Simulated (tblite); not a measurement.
Geometry relaxation, with input and output: C2H5F3Si (part 1 of 2)

C2H5F3Si, computed with GFN2-xTB geometry optimisation, gas phase (tblite 0.8.0).

It belongs to a series of runs on one base structure; here: H on Si replaced by CF3.

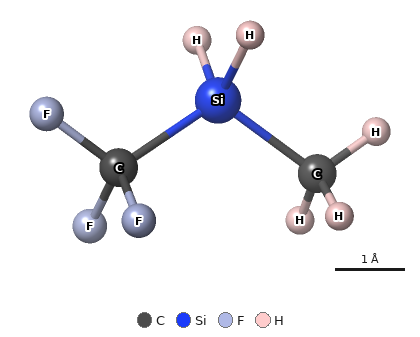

*The structure as given in the input (ball-and-stick view, seen at a tilt).*

Bond lengths as drawn: C–F 1.35 to 1.37 Å, C–H 1.09 to 1.10 Å, C–Si 1.83 to 1.85 Å and H–Si 1.49 to 1.51 Å.

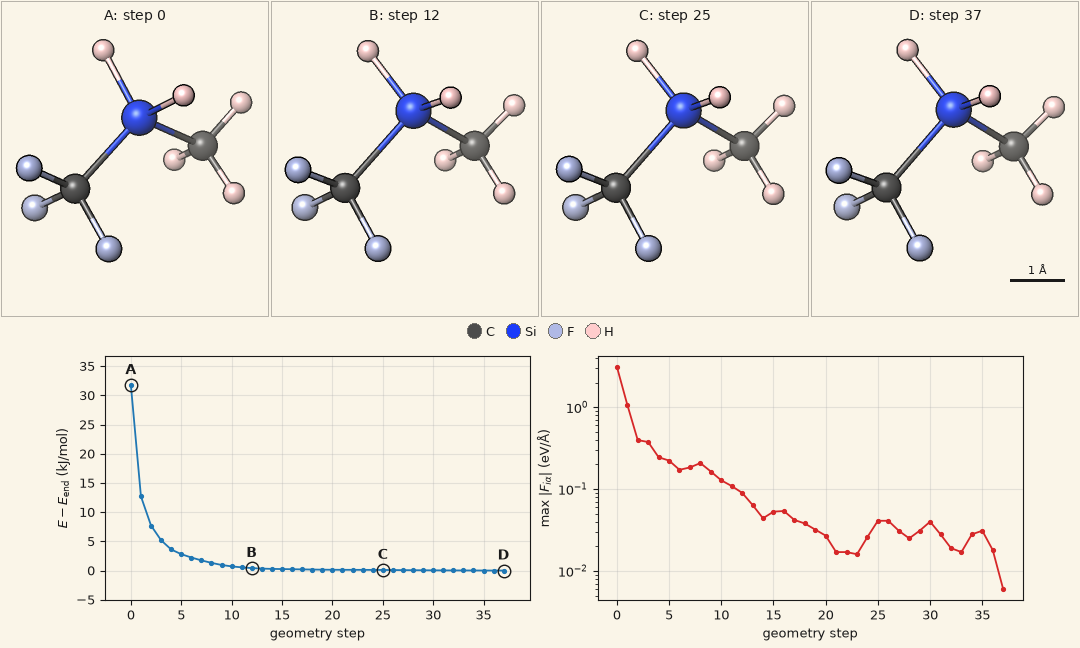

*Frames of the relaxation (ball-and-stick view, seen at a tilt) above the curves, on which the letters mark them (steps are counted from 0).*

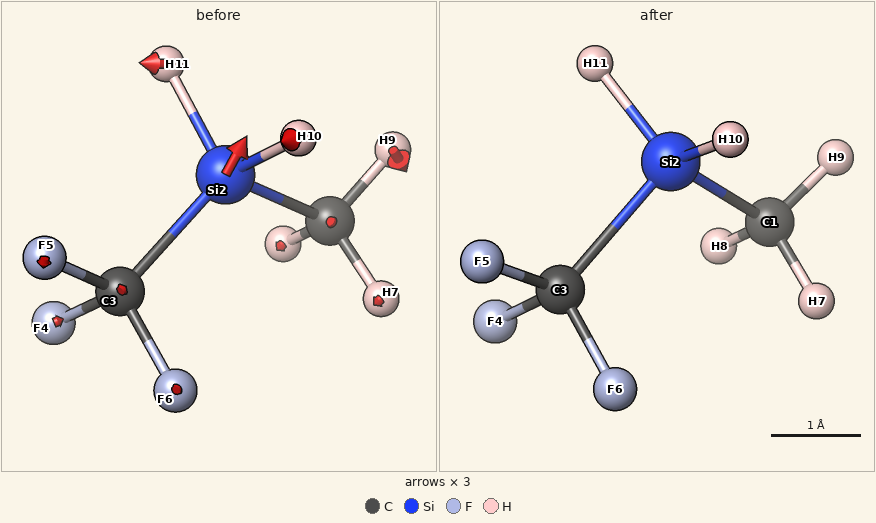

*Before (left) and after (right) the relaxation, at one scale (ball-and-stick view, seen at a tilt). The red arrows give the displacements, magnified 3 times.*

The atom that moves furthest after the best rigid fit is Si2 (0.17 Å). Largest moves by element: Si 0.17 Å, H 0.14 Å, F 0.05 Å, C 0.04 Å. Distances before and after: Si2–C3 1.828 → 1.951 Å, Si2–H10 1.508 → 1.461 Å, C1–Si2 1.845 → 1.890 Å, Si2–H11 1.491 → 1.462 Å. Among the angles that change: C3–Si2–H11 112.6° → 104.1°, H10–Si2–H11 104.7° → 112.8°, C1–Si2–H10 107.0° → 114.7°. Over 37 geometry steps the energy falls by 31.7 kJ/mol. Largest force component: 3.1 eV/Å at the start, 0.006 eV/Å at the end. (Atoms are counted from 1 in the order of the input.)

The input that produced these results follows, with the program's output.

Input file
```
{"job": {"kind": "relax", "xc": "GFN2-xTB", "basis": "xTB"}, "charge": 0, "multiplicity": 1}
C     -1.449600     0.394100     0.606500
Si    -0.042000    -0.714800     0.166600
C      1.464900     0.216100    -0.286400
F      1.232200     1.022100    -1.375200
F      2.492400    -0.596200    -0.597100
F      1.870100     1.027000     0.713900
H     -1.204200     1.048800     1.447500
H     -1.720000     1.039800    -0.235800
H     -2.337500    -0.188400     0.884700
H      0.197900    -1.615500     1.352300
H     -0.498800    -1.630300    -0.918000
```

The first line tells a small driver script what to run in tblite; the rest is the geometry in Å.

Launch command:
```bash
OMP_NUM_THREADS=1 python <driver script> task.json out
```

The program's output
```
step      E/eV     max force
  0    -618.94673    3.921
  1    -619.14424    1.377
  2    -619.19586    0.479
  3    -619.22198    0.511
  4    -619.23836    0.354
  5    -619.24664    0.285
  6    -619.25258    0.232
  7    -619.25769    0.216
  8    -619.26209    0.239
  9    -619.26582    0.187
 10    -619.26836    0.146
 11    -619.27005    0.122
 12    -619.27136    0.094
 13    -619.27228    0.068
 14    -619.27279    0.059
 15    -619.27310    0.053
 16    -619.27337    0.059
 17    -619.27365    0.051
 18    -619.27394    0.048
 19    -619.27418    0.033
 20    -619.27434    0.027
 21    -619.27442    0.018
 22    -619.27446    0.017
 23    -619.27451    0.018
 24    -619.27458    0.034
 25    -619.27471    0.046
 26    -619.27486    0.043
 27    -619.27501    0.041
 28    -619.27513    0.033
 29    -619.27525    0.034
 30    -619.27536    0.042
 31    -619.27547    0.029
 32    -619.27553    0.019
 33    -619.27557    0.018
 34    -619.27562    0.029
 35    -619.27569    0.032
 36    -619.27573    0.019
 37    -619.27575    0.008
```

Trajectory as extended XYZ (Å, eV, eV/Å), 38 frames, from step=0 to step=37
```
11
Properties=species:S:1:pos:R:3:forces:R:3 step=0 energy=-618.94673
C    -1.4496    0.3941    0.6065   -0.8430   0.9060   0.2040
Si   -0.0420   -0.7148    0.1666   -2.1740  -3.1360   0.9020
C     1.4649    0.2161   -0.2864    1.3150   1.1790  -0.8030
F     1.2322    1.0221   -1.3752    0.4590  -0.3180   0.5130
F     2.4924   -0.5962   -0.5971    0.0880   0.4030  -0.0540
F     1.8701    1.0270    0.7139    0.2340  -0.0040  -0.2970
H    -1.2042    1.0488    1.4475   -0.1070  -0.0730  -0.1110
H    -1.7200    1.0398   -0.2358   -0.0590  -0.0810   0.1980
H    -2.3375   -0.1884    0.8847    0.3660   0.2280  -0.1280
H     0.1979   -1.6155    1.3523    0.2740   0.4990  -0.5170
H    -0.4988   -1.6303   -0.9180    0.4470   0.3960   0.0940
11
Properties=species:S:1:pos:R:3:forces:R:3 step=1 energy=-619.14424
C    -1.4617    0.4070    0.6094   -0.2510   0.2320   0.0660
Si   -0.0731   -0.7596    0.1795   -0.7540  -1.0750   0.4160
C     1.4837    0.2329   -0.2979   -0.5920  -0.2170   0.0320
F     1.2388    1.0176   -1.3679    0.3960   0.1060  -0.0210
F     2.4937   -0.5904   -0.5979    0.4830   0.1880  -0.1810
F     1.8735    1.0269    0.7096    0.3760   0.2550  -0.0380
H    -1.2057    1.0478    1.4459   -0.0560   0.0910   0.0740
H    -1.7208    1.0387   -0.2330   -0.1240   0.1010  -0.0210
H    -2.3323   -0.1851    0.8829   -0.0010   0.1770  -0.0150
H     0.2018   -1.6084    1.3449    0.2960   0.1140  -0.0660
H    -0.4924   -1.6247   -0.9166    0.2270   0.0290  -0.2460
11
Properties=species:S:1:pos:R:3:forces:R:3 step=2 energy=-619.19586
C    -1.4683    0.4134    0.6111    0.0220  -0.0160   0.0000
Si   -0.0921   -0.7868    0.1893   -0.3970  -0.1730   0.1470
C     1.4756    0.2315   -0.2991   -0.3290  -0.2990   0.1770
F     1.2472    1.0189   -1.3671    0.2630   0.0540  -0.0040
F     2.5029   -0.5860   -0.6014    0.1730   0.2660  -0.0870
F     1.8810    1.0317    0.7083    0.1770   0.0480  -0.1730
H    -1.2070    1.0493    1.4471   -0.0400   0.1250   0.1050
H    -1.7233    1.0404   -0.2329   -0.1200   0.1340  -0.0690
H    -2.3315   -0.1813    0.8823   -0.1990   0.1450   0.0490
H     0.2079   -1.6051    1.3425    0.3290  -0.1420   0.2520
H    -0.4872   -1.6232   -0.9210    0.1210  -0.1420  -0.3970
11
Properties=species:S:1:pos:R:3:forces:R:3 step=3 energy=-619.22198
C    -1.4713    0.4166    0.6120    0.0050  -0.0250   0.0010
Si   -0.1107   -0.8046    0.1972   -0.0660   0.1640  -0.0550
C     1.4677    0.2262   -0.2968   -0.0760  -0.1870   0.1260
F     1.2566    1.0200   -1.3661    0.1140  -0.0330   0.0500
F     2.5100   -0.5779   -0.6046   -0.0170   0.2080  -0.0180
F     1.8879    1.0343    0.7034    0.0230  -0.0710  -0.1680
H    -1.2085    1.0525    1.4496   -0.0390   0.0890   0.0520
H    -1.7269    1.0438   -0.2341   -0.0770   0.0910  -0.0210
H    -2.3351   -0.1764    0.8830   -0.2550   0.1600   0.0690
H     0.2178   -1.6065    1.3466    0.3070  -0.2250   0.3410
H    -0.4820   -1.6253   -0.9313    0.0810  -0.1710  -0.3760
11
Properties=species:S:1:pos:R:3:forces:R:3 step=4 energy=-619.23836
C    -1.4744    0.4193    0.6129   -0.0570  -0.0160   0.0160
Si   -0.1256   -0.8161    0.2019    0.1740   0.1770  -0.1160
C     1.4616    0.2200   -0.2936    0.0930  -0.0410   0.0270
F     1.2655    1.0197   -1.3640   -0.0350  -0.0790   0.0530
F     2.5146   -0.5683   -0.6072   -0.0850   0.0640   0.0200
F     1.8931    1.0347    0.6969   -0.0770  -0.1080  -0.0640
H    -1.2104    1.0563    1.4521   -0.0390   0.0450  -0.0080
H    -1.7308    1.0478   -0.2350   -0.0370   0.0450   0.0300
H    -2.3424   -0.1695    0.8848   -0.2450   0.1850   0.0690
H     0.2309   -1.6115    1.3556    0.2290  -0.1590   0.2180
H    -0.4765   -1.6298   -0.9455    0.0810  -0.1130  -0.2450
11
Properties=species:S:1:pos:R:3:forces:R:3 step=5 energy=-619.24664
C    -1.4776    0.4208    0.6138   -0.0670  -0.0270   0.0170
Si   -0.1308   -0.8206    0.2029    0.2230   0.0700  -0.0830
C     1.4597    0.2161   -0.2917    0.1110   0.0310  -0.0330
F     1.2696    1.0182   -1.3620   -0.1160  -0.0710   0.0140
F     2.5160   -0.5623   -0.6083   -0.0490  -0.0610   0.0210
F     1.8947    1.0333    0.6927   -0.0990  -0.0770   0.0460
H    -1.2122    1.0591    1.4532   -0.0360   0.0160  -0.0400
H    -1.7336    1.0507   -0.2348   -0.0140   0.0180   0.0540
H    -2.3506   -0.1622    0.8869   -0.2050   0.1890   0.0600
H     0.2420   -1.6165    1.3637    0.1520  -0.0540   0.0500
H    -0.4718   -1.6339   -0.9573    0.1000  -0.0340  -0.1060
11
Properties=species:S:1:pos:R:3:forces:R:3 step=6 energy=-619.25258
C    -1.4808    0.4209    0.6146   -0.0430  -0.0450   0.0100
Si   -0.1295   -0.8221    0.2019    0.1450  -0.0400  -0.0210
C     1.4600    0.2139   -0.2910    0.0640   0.0480  -0.0540
F     1.2698    1.0160   -1.3607   -0.1390  -0.0420  -0.0260
F     2.5163   -0.5599   -0.6088    0.0110  -0.1310   0.0080
F     1.8939    1.0311    0.6911   -0.0810  -0.0310   0.1160
H    -1.2140    1.0612    1.4531   -0.0270  -0.0050  -0.0530
H    -1.7357    1.0530   -0.2337    0.0030  -0.0010   0.0580
H    -2.3600   -0.1537    0.8895   -0.1490   0.1720   0.0440
H     0.2521   -1.6206    1.3696    0.0930   0.0380  -0.0910
H    -0.4667   -1.6371   -0.9669    0.1230   0.0370   0.0100
11
Properties=species:S:1:pos:R:3:forces:R:3 step=7 energy=-619.25769
C    -1.4840    0.4197    0.6154   -0.0110  -0.0530   0.0010
Si   -0.1252   -0.8231    0.2005    0.0050  -0.1070   0.0390
C     1.4614    0.2126   -0.2912    0.0040   0.0270  -0.0430
F     1.2670    1.0134   -1.3603   -0.1180  -0.0140  -0.0460
F     2.5167   -0.5607   -0.6089    0.0480  -0.1340  -0.0030
F     1.8914    1.0285    0.6922   -0.0490   0.0010   0.1260
H    -1.2161    1.0629    1.4520   -0.0100  -0.0230  -0.0520
H    -1.7374    1.0549   -0.2316    0.0190  -0.0180   0.0460
H    -2.3712   -0.1430    0.8927   -0.0820   0.1360   0.0250
H     0.2626   -1.6235    1.3729    0.0550   0.0990  -0.1840
H    -0.4599   -1.6391   -0.9747    0.1390   0.0870   0.0910
11
Properties=species:S:1:pos:R:3:forces:R:3 step=8 energy=-619.26209
C    -1.4869    0.4175    0.6161    0.0070  -0.0430  -0.0030
Si   -0.1212   -0.8252    0.1997   -0.1150  -0.1010   0.0700
C     1.4628    0.2117   -0.2920   -0.0440  -0.0110  -0.0100
F     1.2623    1.0107   -1.3607   -0.0700  -0.0010  -0.0360
F     2.5176   -0.5636   -0.6090    0.0400  -0.0810  -0.0030
F     1.8881    1.0259    0.6953   -0.0220   0.0060   0.0800
H    -1.2181    1.0641    1.4500    0.0160  -0.0360  -0.0390
H    -1.7385    1.0563   -0.2288    0.0370  -0.0330   0.0200
H    -2.3831   -0.1307    0.8961   -0.0210   0.0860   0.0080
H     0.2734   -1.6245    1.3727    0.0350   0.1130  -0.2080
H    -0.4510   -1.6395   -0.9804    0.1370   0.1010   0.1230
11
Properties=species:S:1:pos:R:3:forces:R:3 step=9 energy=-619.26582
C    -1.4894    0.4148    0.6167    0.0050  -0.0170  -0.0010
Si   -0.1201   -0.8286    0.2002   -0.1630  -0.0250   0.0610
C     1.4634    0.2106   -0.2927   -0.0740  -0.0480   0.0250
F     1.2569    1.0081   -1.3615   -0.0180  -0.0060  -0.0030
F     2.5189   -0.5672   -0.6091   -0.0030  -0.0050   0.0040
F     1.8847    1.0234    0.6990   -0.0080  -0.0090   0.0080
H    -1.2195    1.0644    1.4476    0.0450  -0.0400  -0.0160
H    -1.7388    1.0570   -0.2261    0.0510  -0.0410  -0.0150
H    -2.3942   -0.1180    0.8993    0.0190   0.0300  -0.0040
H     0.2840   -1.6236    1.3691    0.0320   0.0830  -0.1640
H    -0.4405   -1.6382   -0.9835    0.1140   0.0780   0.1050
11
Properties=species:S:1:pos:R:3:forces:R:3 step=10 energy=-619.26836
C    -1.4911    0.4127    0.6172   -0.0080   0.0140   0.0040
Si   -0.1224   -0.8312    0.2016   -0.1280   0.0660   0.0260
C     1.4626    0.2090   -0.2927   -0.0800  -0.0580   0.0420
F     1.2530    1.0061   -1.3620    0.0110  -0.0190   0.0290
F     2.5194   -0.5697   -0.6090   -0.0490   0.0430   0.0140
F     1.8822    1.0215    0.7016   -0.0080  -0.0260  -0.0420
H    -1.2195    1.0639    1.4457    0.0640  -0.0330   0.0080
H    -1.7380    1.0566   -0.2247    0.0560  -0.0360  -0.0450
H    -2.4013   -0.1090    0.9014    0.0240  -0.0130  -0.0050
H     0.2917   -1.6214    1.3635    0.0390   0.0280  -0.0820
H    -0.4312   -1.6358   -0.9836    0.0790   0.0330   0.0520
11
Properties=species:S:1:pos:R:3:forces:R:3 step=11 energy=-619.27005
C    -1.4924    0.4119    0.6175   -0.0220   0.0380   0.0080
Si   -0.1265   -0.8318    0.2031   -0.0550   0.1090  -0.0050
C     1.4606    0.2071   -0.2921   -0.0670  -0.0410   0.0380
F     1.2507    1.0045   -1.3617    0.0130  -0.0260   0.0420
F     2.5188   -0.5705   -0.6087   -0.0760   0.0480   0.0200
F     1.8805    1.0198    0.7024   -0.0140  -0.0300  -0.0510
H    -1.2182    1.0628    1.4446    0.0690  -0.0180   0.0250
H    -1.7362    1.0555   -0.2247    0.0510  -0.0230  -0.0610
H    -2.4050   -0.1038    0.9025    0.0110  -0.0340  -0.0010
H     0.2971   -1.6194    1.3582    0.0440  -0.0160  -0.0120
H    -0.4239   -1.6335   -0.9823    0.0460  -0.0080  -0.0010
11
Properties=species:S:1:pos:R:3:forces:R:3 step=12 energy=-619.27136
C    -1.4939    0.4121    0.6180   -0.0300   0.0500   0.0100
Si   -0.1308   -0.8305    0.2043    0.0170   0.0900  -0.0200
C     1.4576    0.2049   -0.2909   -0.0430  -0.0080   0.0220
F     1.2492    1.0028   -1.3607   -0.0010  -0.0210   0.0330
F     2.5169   -0.5703   -0.6080   -0.0800   0.0210   0.0210
F     1.8789    1.0181    0.7022   -0.0190  -0.0180  -0.0290
H    -1.2158    1.0616    1.4443    0.0600   0.0000   0.0330
H    -1.7339    1.0542   -0.2259    0.0380  -0.0050  -0.0630
H    -2.4075   -0.1006    0.9033   -0.0020  -0.0390   0.0020
H     0.3020   -1.6180    1.3536    0.0390  -0.0370   0.0270
H    -0.4174   -1.6318   -0.9813    0.0190  -0.0330  -0.0360
11
Properties=species:S:1:pos:R:3:forces:R:3 step=13 energy=-619.27228
C    -1.4955    0.4131    0.6185   -0.0210   0.0430   0.0070
Si   -0.1336   -0.8280    0.2049    0.0490   0.0280  -0.0170
C     1.4545    0.2033   -0.2897   -0.0190   0.0240   0.0050
F     1.2479    1.0012   -1.3594   -0.0180  -0.0040   0.0110
F     2.5140   -0.5701   -0.6071   -0.0640  -0.0170   0.0170
F     1.8774    1.0165    0.7018   -0.0190   0.0030   0.0050
H    -1.2129    1.0607    1.4447    0.0410   0.0140   0.0300
H    -1.7314    1.0532   -0.2280    0.0220   0.0090  -0.0490
H    -2.4095   -0.0988    0.9040   -0.0030  -0.0290   0.0010
H     0.3065   -1.6175    1.3505    0.0260  -0.0340   0.0310
H    -0.4120   -1.6311   -0.9811    0.0040  -0.0360  -0.0420
11
Properties=species:S:1:pos:R:3:forces:R:3 step=14 energy=-619.27279
C    -1.4967    0.4144    0.6189    0.0010   0.0230   0.0010
Si   -0.1341   -0.8260    0.2049    0.0340  -0.0280  -0.0050
C     1.4525    0.2028   -0.2889   -0.0080   0.0370  -0.0020
F     1.2467    1.0003   -1.3586   -0.0250   0.0120  -0.0070
F     2.5112   -0.5704   -0.6063   -0.0440  -0.0380   0.0120
F     1.8761    1.0157    0.7017   -0.0140   0.0200   0.0260
H    -1.2105    1.0605    1.4454    0.0220   0.0170   0.0170
H    -1.7296    1.0528   -0.2301    0.0120   0.0140  -0.0270
H    -2.4106   -0.0983    0.9043    0.0070  -0.0120  -0.0020
H     0.3094   -1.6178    1.3492    0.0140  -0.0210   0.0160
H    -0.4089   -1.6313   -0.9816    0.0010  -0.0250  -0.0280
11
Properties=species:S:1:pos:R:3:forces:R:3 step=15 energy=-619.27310
C    -1.4973    0.4155    0.6191    0.0220   0.0030  -0.0060
Si   -0.1336   -0.8253    0.2047    0.0040  -0.0530   0.0050
C     1.4512    0.2032   -0.2885   -0.0070   0.0330  -0.0010
F     1.2456    1.0000   -1.3583   -0.0220   0.0220  -0.0140
F     2.5087   -0.5713   -0.6056   -0.0310  -0.0390   0.0090
F     1.8751    1.0157    0.7021   -0.0080   0.0270   0.0270
H    -1.2087    1.0607    1.4461    0.0060   0.0140   0.0000
H    -1.7283    1.0528   -0.2317    0.0070   0.0110  -0.0050
H    -2.4111   -0.0983    0.9045    0.0190   0.0040  -0.0060
H     0.3112   -1.6184    1.3489    0.0070  -0.0090   0.0020
H    -0.4073   -1.6320   -0.9824    0.0030  -0.0120  -0.0120
11
Properties=species:S:1:pos:R:3:forces:R:3 step=16 energy=-619.27337
C    -1.4973    0.4165    0.6192    0.0360  -0.0150  -0.0100
Si   -0.1332   -0.8256    0.2046   -0.0210  -0.0540   0.0090
C     1.4500    0.2042   -0.2881   -0.0110   0.0200   0.0040
F     1.2443    1.0003   -1.3583   -0.0130   0.0250  -0.0100
F     2.5060   -0.5727   -0.6048   -0.0230  -0.0250   0.0070
F     1.8741    1.0162    0.7030   -0.0040   0.0250   0.0150
H    -1.2072    1.0611    1.4467   -0.0050   0.0070  -0.0170
H    -1.7271    1.0530   -0.2332    0.0070   0.0050   0.0160
H    -2.4110   -0.0983    0.9045    0.0280   0.0180  -0.0090
H     0.3128   -1.6192    1.3488    0.0020  -0.0030  -0.0060
H    -0.4060   -1.6328   -0.9834    0.0050  -0.0030   0.0010
```

Run time: the GFN2-xTB geometry optimisation behind this (11 atoms in its input) took 0.14 s of wall time on one thread of Arm Neoverse V2, with a peak memory of 0.18 GiB. The host was shared, so the time is rough.
